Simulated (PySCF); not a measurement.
Input file:

```
{"job": {"kind": "nmr", "xc": "PBE0", "basis": "pcSseg-1"}, "charge": 0, "multiplicity": 1}
C     -1.714207    -1.259400    -0.299390
Si    -0.818491     0.011672     0.767871
C     -0.965769     1.730557    -0.004172
Si     1.439220    -0.606027     0.913344
N      2.041515    -0.598784    -0.726306
H     -1.218090    -1.330792    -1.280052
H     -2.768052    -0.982349    -0.458445
H     -1.685048    -2.257276     0.164488
H     -1.421742     0.044318     2.142089
H     -0.438582     2.487003     0.597342
H     -0.536914     1.741844    -1.019072
H     -2.022050     2.032912    -0.082902
H      2.180655     0.279843     1.882967
H      1.593843    -2.004537     1.427403
H      2.956612    -0.996750    -0.913162
H      1.923479     0.250495    -1.269270
```

Launched as:

```sh
OMP_NUM_THREADS=1 python probes_run.py task.json out
```

Geometry: PBE0-D3(BJ)/def2-SVP.

Method: PBE0/pcSseg-1, SCF density, gas phase, non-relativistic (PySCF 2.14.0).

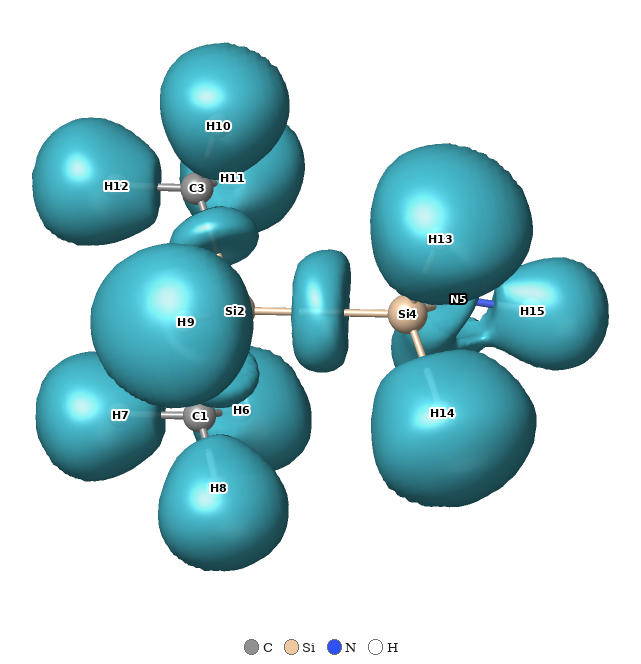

C2H11NSi2 (SMILES C[SiH](C)[SiH2]N). Isosurface of the ELF at 0.8 (cyan), seen across its widest extent. Core shells and regions of very low density are left out.

Describe the localisation domains.

Answer. The surface consists of two regions between bonded C–Si atoms (shared pairs), one region between bonded Si–Si atoms (shared pairs), nine regions around hydrogen nuclei and one joined region spread over several atoms (H, N), in which their bonds and any lone pairs are merged. Along the contacts the grid gives the following. Si–N (1.75 Å): the ELF peaks at about 0.90 between the atoms: a polar covalent bond. C–Si (1.89 Å): the ELF peaks at about 0.95 between the atoms; a covalent bond.

Timing: the PBE0/pcSseg-1 NMR shielding run behind this (16 atoms in its input) took 19 s (wall time) on one thread of Arm Neoverse V2, with a peak memory of 0.93 GiB. The host was shared, so the time is rough.
